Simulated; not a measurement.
# C$_{4}$H$_{10}$O: geometry relaxation (part 1 of 3)

System: C$_{4}$H$_{10}$O (molecule in a box, 15 atoms in the cell).
Method: DFT PBE+D3(BJ), scalar-relativistic, plane waves, PAW, no spin polarisation.

It belongs to a series of runs on one base structure; here: gas reference in a box. Figures and captions count atoms from 1; the log counts them from 0 in places.

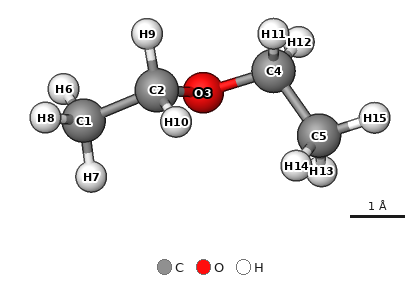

*The input geometry (ball-and-stick view of the molecule without its box, seen on its broad side; atoms are numbered from 1 in the order of the input).*

Bond lengths as drawn: C–C 1.51 to 1.55 Å, C–H 1.08 to 1.13 Å and C–O 1.41 to 1.45 Å.

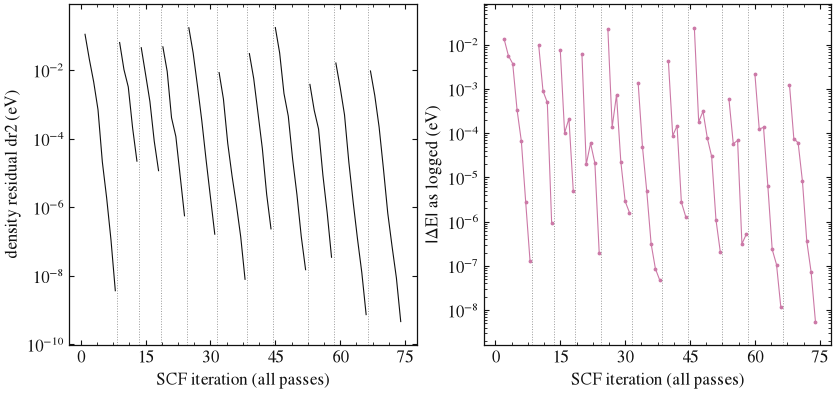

*Convergence of the self-consistent field: density residual dr2 and size of the energy change against the SCF iteration. The dotted lines part the SCF passes of the relaxation: geometry steps, rejected trials and re-solves on a re-selected basis.*

The 11 passes take 5 to 8 iterations each, 74 in all.

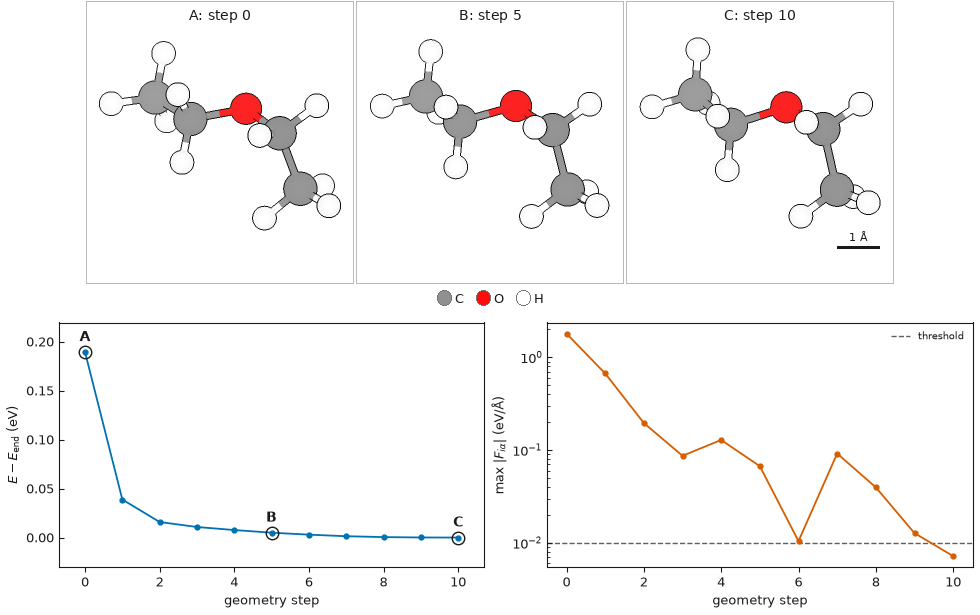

*Frames of the relaxation (ball-and-stick view of the molecule without its box, seen at a tilt) above the curves, on which the letters mark them (the first geometry is step 0 here and step 1 in the log).*

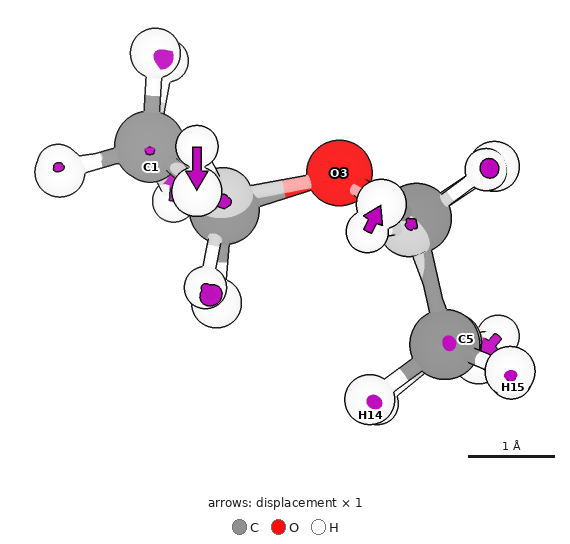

*Start (faint) and end (solid) with the displacements as pink arrows, at true length (ball-and-stick view of the molecule without its box, seen at a tilt). The two geometries are laid on each other by the best rigid fit.*

After 10 geometry steps the energy has fallen by 0.189 eV. The largest force component goes from 1.8 to 0.0072 eV/Å. H9 moves most after the best rigid fit: 0.53 Å. Largest moves by element: H 0.53 Å, C 0.21 Å, O 0.04 Å. Distances before and after: C1–C2 1.553 → 1.516 Å, C4–H12 1.133 → 1.099 Å, O3–C4 1.447 → 1.425 Å, C2–H10 1.084 → 1.106 Å. Among the angles that change: C2–O3–C4 108.3° → 113.6°, O3–C4–H11 114.3° → 109.6°, C1–C2–H9 106.5° → 110.7°. (Atoms are counted from 1 in the order of the input.)

The input that produced these results follows, with the program's output.

### Input
```yaml
crystal:
  lattice:
    - [17.1557296871, 0.0, 0.0]
    - [0.0, 14.5, 0.0]
    - [0.0, 0.0, 15.0]
  atoms:
    - { symbol: C, position: [0.6294808362, 0.4642706208, 0.5228107635] }
    - { symbol: C, position: [0.5551186487, 0.5243699307, 0.5122989157] }
    - { symbol: O, position: [0.4935072423, 0.4779804242, 0.555494763] }
    - { symbol: C, position: [0.4221965749, 0.5285329981, 0.5390500283] }
    - { symbol: C, position: [0.3777661186, 0.4854941933, 0.4629288372] }
    - { symbol: H, position: [0.6413873959, 0.4533824976, 0.5941872244] }
    - { symbol: H, position: [0.6193948924, 0.3972729863, 0.489640363] }
    - { symbol: H, position: [0.6794073991, 0.5004744591, 0.4914255252] }
    - { symbol: H, position: [0.5674260642, 0.590940451, 0.5464988845] }
    - { symbol: H, position: [0.5439263881, 0.5345882103, 0.441842004] }
    - { symbol: H, position: [0.43043446, 0.6027270137, 0.5290184385] }
    - { symbol: H, position: [0.3851205571, 0.5201657796, 0.6010111236] }
    - { symbol: H, position: [0.3666279488, 0.4114289247, 0.4754466001] }
    - { symbol: H, position: [0.4122119578, 0.4937040224, 0.3989888764] }
    - { symbol: H, position: [0.3205926009, 0.5224515307, 0.4543371921] }
  symmetry: { detect: false }
basis:
  ecutwfc: 420
kpoints:
  mp_grid: { grid: [1, 1, 1] }
hamiltonian:
  xc: pbe
  dispersion: d3bj
scf:
  occupations: { method: gaussian, width: 0.005 }
output:
  forces: true
  eigenvalues: true
relax:
  adjacent_minimum: "off"
  f_tol: 0.01
  max_steps: 120
```

Run as:
```bash
dft run input.yaml --threads 4 --pin off --max-ram 11264MiB --backend cpu --events-out ev --progress --plain --runs-dir out
```

### What the program printed
```
Engine: dft, aarch64-unknown-linux-gnu
Pseudopotentials: kind: paw
Pseudopotential: C, paw, valence charge 4, recommended cutoff 420 eV (normal), C.paw
Pseudopotential: O, paw, valence charge 6, recommended cutoff 420 eV (normal), O.paw
Pseudopotential: H, paw, valence charge 1, recommended cutoff 420 eV (normal), H.paw
Functional definition: PBE
  parameter kappa = 0.804
  parameter beta = 0.06672455060314922
  exchange = pbe_x(kappa = kappa, mu = beta*pi^2/3)
  correlation = pbe_c(beta = beta)
Crystal: 15 atoms, lattice volume = 3731.371 Å³
Basis set: ecut = 420 eV, 72887 PW (Γ), exchange–correlation on 240×200×216 points (8 copies of the dense FFT grid, shifted against one another)
Bands: 31, of which v1, the nominal top of the filled ones, is band 16 counted from 1 (15 counted from 0)
Symmetry: 1 space group operations
k-points: 1
Non-local potential: C, projectors of the file, l = 0: 2, l = 1: 2, l = 2: 1
Non-local potential: O, projectors of the file, l = 0: 2, l = 1: 2, l = 2: 1
Non-local potential: H, projectors of the file, l = 0: 2, l = 1: 1
PAW form: soft (Blöchl's): semilocal exchange-correlation on the pseudo side does not see the compensation charge
PAW one-centre angular grid: C, 110 points (default); XC on 64 Gauss nodes
PAW one-centre angular grid: O, 110 points (default); XC on 64 Gauss nodes
PAW one-centre angular grid: H, 110 points (default); XC on 64 Gauss nodes
Initial density: superposition of atomic densities (neutral atoms: chi_scale 0, normalization atom), corrected by the library's trained network
Initial wavefunctions: pseudopotential atomic-orbital guess
Functional: x = pbe(κ = 0.804, μ = 0.2195149727645171), c = pbe(β = 0.06672455060314922)
SCF iter   1: F=—  HF=-1731.477211 eV  |F-HF|=—  |Δ(HF+E_count)|=         —  Δρ=1.06e-3  dr2=1.10e-1  ethr=1.77e-3  ⟨swp⟩=13.0  Hψ=276  notcnv=0  defer=1
preconditioner: auto → Resta (q_TF=auto, 1.234 Å⁻¹)  ε∞=1.1  [insulator: Δε(μ)=5.420 eV  Ē_g=10.787 eV  σ=0.005 eV  W_gap=1.00  n_scr=118 (ndim 8)  ℏωp=3.1 eV  f_vac=0.894  D(μ)=0.00/eV (n_scr^D=0)  ε∞_Penn≈1.1  vacuum switching on, ρ_ref=8.4e-3 e/Å³]
SCF iter   2: F=—  HF=-1731.463608 eV  |F-HF|=—  |Δ(HF+E_count)|=   1.36e-2  Δρ=7.58e-4  dr2=2.04e-2  ethr=3.43e-4  ⟨swp⟩=3.0  Hψ=56  notcnv=0  defer=11
SCF iter   3: F=—  HF=-1731.469293 eV  |F-HF|=—  |Δ(HF+E_count)|=   5.68e-3  Δρ=2.97e-4  dr2=4.50e-3  ethr=6.39e-5  ⟨swp⟩=3.0  Hψ=44  notcnv=0  defer=11
SCF iter   4: F=—  HF=-1731.473037 eV  |F-HF|=—  |Δ(HF+E_count)|=   3.74e-3  Δρ=1.48e-4  dr2=6.94e-4  ethr=1.41e-5  ⟨swp⟩=5.0  Hψ=49  notcnv=0  defer=11
SCF iter   5: F=—  HF=-1731.473377 eV  |F-HF|=—  |Δ(HF+E_count)|=   3.40e-4  Δρ=2.77e-5  dr2=2.10e-5  ethr=2.17e-6  ⟨swp⟩=5.0  Hψ=61  notcnv=0  defer=11
iter 6 did not close the SCF: its close was put off until two iterations running show no level that it waits for move by more than its bar (scf_convergence_deferred on its scf_iter line)
SCF iter   6: F=-1731.473445 eV  HF=-1731.473443 eV  |F-HF|=2.40e-6  |Δ(HF+E_count)|=   6.56e-5  Δρ=8.01e-6  dr2=1.85e-6  ethr=7.81e-9  ⟨swp⟩=23.0  Hψ=318  notcnv=0
iter 7 did not close the SCF: its close was put off until two iterations running show no level that it waits for move by more than its bar (scf_convergence_deferred on its scf_iter line)
SCF iter   7: F=-1731.473446 eV  HF=-1731.473445 eV  |F-HF|=1.37e-7  |Δ(HF+E_count)|=   2.79e-6  Δρ=2.14e-6  dr2=1.11e-7  ethr=5.77e-9  ⟨swp⟩=15.0  Hψ=237  notcnv=0
SCF iter   8: F=-1731.473446 eV  HF=-1731.473446 eV  |F-HF|=5.13e-8  |Δ(HF+E_count)|=   1.31e-7  Δρ=4.54e-7  dr2=3.66e-9  ethr=3.48e-10  ⟨swp⟩=8.0  Hψ=170  notcnv=0
SCF 1 converged in 8 iterations: F = -1731.473446 eV  dr2 = 3.66e-9
  greatest PAW one-centre occupation: 0.863 electrons in one spin orbital (limit 2), on the O atom at site 2 (counted from 0), in its partial waves of l = 0
relax step   1: F+E_penalty+E_count = -1731.47344566 eV  Δ(F+E_penalty+E_count) = +0.000e0 eV  max|allowed force component| = 1.803e0 eV/Å  Δτ_max = 0.0000 Å  (8 SCF iters, dr2 threshold 2.50e-6 eV, accepted)
Initial density: handed on by an earlier stage of this run
Initial wavefunctions: those handed on with the density
iter 1 solved again at ethr=1.93e-4 eV; its pass at ethr=3.10e-3 eV (dr2=6.16e-2 eV) is discarded
SCF iter   1: F=—  HF=-1731.633568 eV  |F-HF|=—  |Δ(HF+E_count)|=         —  Δρ=1.98e-3  dr2=6.33e-2  ethr=1.93e-4  ⟨swp⟩=2.0  Hψ=109  notcnv=0  defer=11
preconditioner: auto → Resta (q_TF=auto, 1.234 Å⁻¹)  ε∞=1.1  [insulator: Δε(μ)=5.196 eV  Ē_g=11.170 eV  σ=0.005 eV  W_gap=1.00  n_scr=118 (ndim 8)  ℏωp=3.2 eV  f_vac=0.931  D(μ)=0.00/eV (n_scr^D=0)  ε∞_Penn≈1.1  vacuum switching on, ρ_ref=9.0e-3 e/Å³]
SCF iter   2: F=—  HF=-1731.623522 eV  |F-HF|=—  |Δ(HF+E_count)|=   1.00e-2  Δρ=8.88e-4  dr2=1.03e-2  ethr=1.93e-4  ⟨swp⟩=3.0  Hψ=35  notcnv=0  defer=11
SCF iter   3: F=—  HF=-1731.624427 eV  |F-HF|=—  |Δ(HF+E_count)|=   9.05e-4  Δρ=3.80e-4  dr2=3.20e-3  ethr=3.21e-5  ⟨swp⟩=3.0  Hψ=52  notcnv=0  defer=11
SCF iter   4: F=—  HF=-1731.623931 eV  |F-HF|=—  |Δ(HF+E_count)|=   4.96e-4  Δρ=1.01e-4  dr2=2.05e-4  ethr=1.00e-5  ⟨swp⟩=4.0  Hψ=43  notcnv=0  defer=11
SCF iter   5: F=-1731.623924 eV  HF=-1731.623932 eV  |F-HF|=8.34e-6  |Δ(HF+E_count)|=   9.44e-7  Δρ=2.93e-5  dr2=2.20e-5  ethr=3.13e-7  ⟨swp⟩=18.0  Hψ=306  notcnv=0
SCF 2 converged in 5 iterations: F = -1731.623924 eV  dr2 = 2.20e-5
  greatest PAW one-centre occupation: 0.861 electrons in one spin orbital (limit 2), on the O atom at site 2 (counted from 0), in its partial waves of l = 0
relax step   2: F+E_penalty+E_count = -1731.62392372 eV  Δ(F+E_penalty+E_count) = -1.505e-1 eV  max|allowed force component| = 6.709e-1 eV/Å  Δτ_max = 0.0684 Å  (5 SCF iters, dr2 threshold 1.00e-4 eV, accepted)
SCF iter   1: F=—  HF=-1731.654529 eV  |F-HF|=—  |Δ(HF+E_count)|=         —  Δρ=1.69e-3  dr2=4.48e-2  ethr=1.53e-3  ⟨swp⟩=3.0  Hψ=74  notcnv=0  defer=8
preconditioner: auto → Resta (q_TF=auto, 1.234 Å⁻¹)  ε∞=1.1  [insulator: Δε(μ)=5.162 eV  Ē_g=11.182 eV  σ=0.005 eV  W_gap=1.00  n_scr=118 (ndim 8)  ℏωp=3.2 eV  f_vac=0.932  D(μ)=0.00/eV (n_scr^D=0)  ε∞_Penn≈1.1  vacuum switching on, ρ_ref=9.1e-3 e/Å³]
SCF iter   2: F=—  HF=-1731.646995 eV  |F-HF|=—  |Δ(HF+E_count)|=   7.53e-3  Δρ=7.61e-4  dr2=7.47e-3  ethr=1.40e-4  ⟨swp⟩=3.0  Hψ=57  notcnv=0  defer=11
SCF iter   3: F=—  HF=-1731.647097 eV  |F-HF|=—  |Δ(HF+E_count)|=   1.02e-4  Δρ=2.09e-4  dr2=1.21e-3  ethr=2.33e-5  ⟨swp⟩=3.0  Hψ=37  notcnv=0  defer=11
SCF iter   4: F=—  HF=-1731.646884 eV  |F-HF|=—  |Δ(HF+E_count)|=   2.14e-4  Δρ=5.81e-5  dr2=8.45e-5  ethr=3.78e-6  ⟨swp⟩=3.0  Hψ=55  notcnv=0  defer=11
SCF iter   5: F=-1731.646874 eV  HF=-1731.646879 eV  |F-HF|=4.78e-6  |Δ(HF+E_count)|=   4.96e-6  Δρ=2.07e-5  dr2=1.16e-5  ethr=8.79e-8  ⟨swp⟩=17.0  Hψ=258  notcnv=0
SCF 3 converged in 5 iterations: F = -1731.646874 eV  dr2 = 1.16e-5
relax step   3: F+E_penalty+E_count = -1731.64687380 eV  Δ(F+E_penalty+E_count) = -2.295e-2 eV  max|allowed force component| = 1.960e-1 eV/Å  Δτ_max = 0.0630 Å  (5 SCF iters, dr2 threshold 2.81e-5 eV, accepted)
SCF iter   1: F=—  HF=-1731.658350 eV  |F-HF|=—  |Δ(HF+E_count)|=         —  Δρ=1.83e-3  dr2=4.75e-2  ethr=1.72e-3  ⟨swp⟩=3.0  Hψ=74  notcnv=0  defer=8
preconditioner: auto → Resta (q_TF=auto, 1.234 Å⁻¹)  ε∞=1.1  [insulator: Δε(μ)=5.138 eV  Ē_g=11.148 eV  σ=0.005 eV  W_gap=1.00  n_scr=118 (ndim 8)  ℏωp=3.2 eV  f_vac=0.932  D(μ)=0.00/eV (n_scr^D=0)  ε∞_Penn≈1.1  vacuum switching on, ρ_ref=9.0e-3 e/Å³]
SCF iter   2: F=—  HF=-1731.652012 eV  |F-HF|=—  |Δ(HF+E_count)|=   6.34e-3  Δρ=8.50e-4  dr2=9.07e-3  ethr=1.49e-4  ⟨swp⟩=3.0  Hψ=52  notcnv=0  defer=10
SCF iter   3: F=—  HF=-1731.652031 eV  |F-HF|=—  |Δ(HF+E_count)|=   1.97e-5  Δρ=1.14e-4  dr2=4.05e-4  ethr=2.83e-5  ⟨swp⟩=5.0  Hψ=44  notcnv=0  defer=11
SCF iter   4: F=—  HF=-1731.651972 eV  |F-HF|=—  |Δ(HF+E_count)|=   5.93e-5  Δρ=6.29e-5  dr2=1.15e-4  ethr=1.27e-6  ⟨swp⟩=3.0  Hψ=56  notcnv=0  defer=11
SCF iter   5: F=—  HF=-1731.651951 eV  |F-HF|=—  |Δ(HF+E_count)|=   2.11e-5  Δρ=1.54e-5  dr2=8.10e-6  ethr=3.60e-7  ⟨swp⟩=2.0  Hψ=40  notcnv=0  defer=11
SCF iter   6: F=-1731.651951 eV  HF=-1731.651951 eV  |F-HF|=2.06e-7  |Δ(HF+E_count)|=   1.96e-7  Δρ=5.19e-6  dr2=5.61e-7  ethr=1.03e-8  ⟨swp⟩=18.0  Hψ=257  notcnv=0
SCF 4 converged in 6 iterations: F = -1731.651951 eV  dr2 = 5.61e-7
relax step   4: F+E_penalty+E_count = -1731.65195093 eV  Δ(F+E_penalty+E_count) = -5.077e-3 eV  max|allowed force component| = 8.683e-2 eV/Å  Δτ_max = 0.0637 Å  (6 SCF iters, dr2 threshold 3.28e-6 eV, accepted)
iter 1 solved again at ethr=4.90e-4 eV; its pass at ethr=3.10e-3 eV (dr2=1.57e-1 eV) is discarded
SCF iter   1: F=—  HF=-1731.678703 eV  |F-HF|=—  |Δ(HF+E_count)|=         —  Δρ=3.42e-3  dr2=1.71e-1  ethr=4.90e-4  ⟨swp⟩=1.0  Hψ=137  notcnv=0  defer=8
eigensolver tolerance schedule calibrated: the retry pair's looser diagonalisation under-reported the residual by θ = 0.08 (0.10/decade); ethr = c·dr2/N_el runs at the constant in force after the calibration composes with the one it found (an armed cap, an earlier calibration), c = 9.1e-2
preconditioner: auto → Resta (q_TF=auto, 1.234 Å⁻¹)  ε∞=1.1  [insulator: Δε(μ)=5.133 eV  Ē_g=11.105 eV  σ=0.005 eV  W_gap=1.00  n_scr=118 (ndim 8)  ℏωp=3.2 eV  f_vac=0.932  D(μ)=0.00/eV (n_scr^D=0)  ε∞_Penn≈1.1  vacuum switching on, ρ_ref=8.9e-3 e/Å³]
SCF iter   2: F=—  HF=-1731.655681 eV  |F-HF|=—  |Δ(HF+E_count)|=   2.30e-2  Δρ=1.56e-3  dr2=3.15e-2  ethr=4.88e-4  ⟨swp⟩=3.0  Hψ=37  notcnv=0  defer=8
SCF iter   3: F=—  HF=-1731.655820 eV  |F-HF|=—  |Δ(HF+E_count)|=   1.38e-4  Δρ=3.22e-4  dr2=3.42e-3  ethr=8.99e-5  ⟨swp⟩=3.0  Hψ=46  notcnv=0  defer=8
SCF iter   4: F=—  HF=-1731.655085 eV  |F-HF|=—  |Δ(HF+E_count)|=   7.35e-4  Δρ=1.14e-4  dr2=3.32e-4  ethr=9.76e-6  ⟨swp⟩=4.0  Hψ=56  notcnv=0  defer=8
SCF iter   5: F=—  HF=-1731.655062 eV  |F-HF|=—  |Δ(HF+E_count)|=   2.26e-5  Δρ=3.01e-5  dr2=2.35e-5  ethr=9.49e-7  ⟨swp⟩=3.0  Hψ=55  notcnv=0  defer=8
SCF iter   6: F=—  HF=-1731.655065 eV  |F-HF|=—  |Δ(HF+E_count)|=   2.89e-6  Δρ=9.74e-6  dr2=1.94e-6  ethr=6.71e-8  ⟨swp⟩=2.0  Hψ=46  notcnv=0  defer=8
SCF iter   7: F=-1731.655067 eV  HF=-1731.655067 eV  |F-HF|=2.21e-7  |Δ(HF+E_count)|=   1.60e-6  Δρ=2.74e-6  dr2=1.63e-7  ethr=1.84e-9  ⟨swp⟩=18.0  Hψ=247  notcnv=0
SCF 5 converged in 7 iterations: F = -1731.655067 eV  dr2 = 1.63e-7
relax step   5: F+E_penalty+E_count = -1731.65506701 eV  Δ(F+E_penalty+E_count) = -3.116e-3 eV  max|allowed force component| = 1.287e-1 eV/Å  Δτ_max = 0.1233 Å  (7 SCF iters, dr2 threshold 6.44e-7 eV, accepted)
SCF iter   1: F=—  HF=-1731.659112 eV  |F-HF|=—  |Δ(HF+E_count)|=         —  Δρ=7.87e-4  dr2=8.42e-3  ethr=2.17e-4  ⟨swp⟩=3.0  Hψ=71  notcnv=0  defer=11
preconditioner: auto → Resta (q_TF=auto, 1.234 Å⁻¹)  ε∞=1.1  [insulator: Δε(μ)=5.173 eV  Ē_g=11.176 eV  σ=0.005 eV  W_gap=1.00  n_scr=118 (ndim 8)  ℏωp=3.2 eV  f_vac=0.932  D(μ)=0.00/eV (n_scr^D=0)  ε∞_Penn≈1.1  vacuum switching on, ρ_ref=9.1e-3 e/Å³]
SCF iter   2: F=—  HF=-1731.657715 eV  |F-HF|=—  |Δ(HF+E_count)|=   1.40e-3  Δρ=3.61e-4  dr2=1.43e-3  ethr=2.63e-5  ⟨swp⟩=3.0  Hψ=53  notcnv=0  defer=11
SCF iter   3: F=—  HF=-1731.657764 eV  |F-HF|=—  |Δ(HF+E_count)|=   4.96e-5  Δρ=5.44e-5  dr2=7.24e-5  ethr=4.48e-6  ⟨swp⟩=4.0  Hψ=40  notcnv=0  defer=11
SCF iter   4: F=—  HF=-1731.657759 eV  |F-HF|=—  |Δ(HF+E_count)|=   4.84e-6  Δρ=1.76e-5  dr2=8.06e-6  ethr=2.26e-7  ⟨swp⟩=2.0  Hψ=51  notcnv=0  defer=11
iter 5 did not close the SCF: its close was put off until two iterations running show no level that it waits for move by more than its bar (scf_convergence_deferred on its scf_iter line)
SCF iter   5: F=-1731.657759 eV  HF=-1731.657760 eV  |F-HF|=4.57e-7  |Δ(HF+E_count)|=   3.18e-7  Δρ=6.64e-6  dr2=1.17e-6  ethr=1.02e-8  ⟨swp⟩=16.0  Hψ=246  notcnv=0
iter 6 did not close the SCF: its close was put off until two iterations running show no level that it waits for move by more than its bar (scf_convergence_deferred on its scf_iter line)
SCF iter   6: F=-1731.657760 eV  HF=-1731.657760 eV  |F-HF|=1.25e-9  |Δ(HF+E_count)|=   8.57e-8  Δρ=2.34e-6  dr2=1.36e-7  ethr=3.67e-9  ⟨swp⟩=8.0  Hψ=166  notcnv=0
SCF iter   7: F=-1731.657760 eV  HF=-1731.657760 eV  |F-HF|=1.20e-8  |Δ(HF+E_count)|=   4.75e-8  Δρ=6.69e-7  dr2=7.87e-9  ethr=4.24e-10  ⟨swp⟩=7.0  Hψ=151  notcnv=0
SCF 6 converged in 7 iterations: F = -1731.657760 eV  dr2 = 7.87e-9
relax step   6: F+E_penalty+E_count = -1731.65775983 eV  Δ(F+E_penalty+E_count) = -2.693e-3 eV  max|allowed force component| = 6.708e-2 eV/Å  Δτ_max = 0.0283 Å  (7 SCF iters, dr2 threshold 3.25e-6 eV, accepted)
SCF iter   1: F=—  HF=-1731.664022 eV  |F-HF|=—  |Δ(HF+E_count)|=         —  Δρ=1.46e-3  dr2=3.01e-2  ethr=1.13e-3  ⟨swp⟩=3.0  Hψ=76  notcnv=0  defer=8
preconditioner: auto → Resta (q_TF=auto, 1.234 Å⁻¹)  ε∞=1.1  [insulator: Δε(μ)=5.163 eV  Ē_g=11.161 eV  σ=0.005 eV  W_gap=1.00  n_scr=118 (ndim 8)  ℏωp=3.2 eV  f_vac=0.932  D(μ)=0.00/eV (n_scr^D=0)  ε∞_Penn≈1.1  vacuum switching on, ρ_ref=9.0e-3 e/Å³]
SCF iter   2: F=—  HF=-1731.659835 eV  |F-HF|=—  |Δ(HF+E_count)|=   4.19e-3  Δρ=6.75e-4  dr2=5.67e-3  ethr=9.40e-5  ⟨swp⟩=3.0  Hψ=50  notcnv=0  defer=11
SCF iter   3: F=—  HF=-1731.659923 eV  |F-HF|=—  |Δ(HF+E_count)|=   8.77e-5  Δρ=1.36e-4  dr2=5.43e-4  ethr=1.77e-5  ⟨swp⟩=4.0  Hψ=40  notcnv=0  defer=11
SCF iter   4: F=—  HF=-1731.659776 eV  |F-HF|=—  |Δ(HF+E_count)|=   1.47e-4  Δρ=4.59e-5  dr2=5.13e-5  ethr=1.70e-6  ⟨swp⟩=3.0  Hψ=52  notcnv=0  defer=11
SCF iter   5: F=—  HF=-1731.659773 eV  |F-HF|=—  |Δ(HF+E_count)|=   2.75e-6  Δρ=1.04e-5  dr2=2.36e-6  ethr=1.60e-7  ⟨swp⟩=3.0  Hψ=41  notcnv=0  defer=11
SCF iter   6: F=-1731.659775 eV  HF=-1731.659774 eV  |F-HF|=1.81e-7  |Δ(HF+E_count)|=   1.30e-6  Δρ=3.26e-6  dr2=2.33e-7  ethr=3.82e-9  ⟨swp⟩=17.0  Hψ=244  notcnv=0
SCF 7 converged in 6 iterations: F = -1731.659775 eV  dr2 = 2.33e-7
```

Time and hardware: the PBE+D3(BJ) relaxation behind this (15 atoms in its input) took 44 s on 4 threads of Arm Neoverse V2. The host was shared with other jobs. The program was a development build.
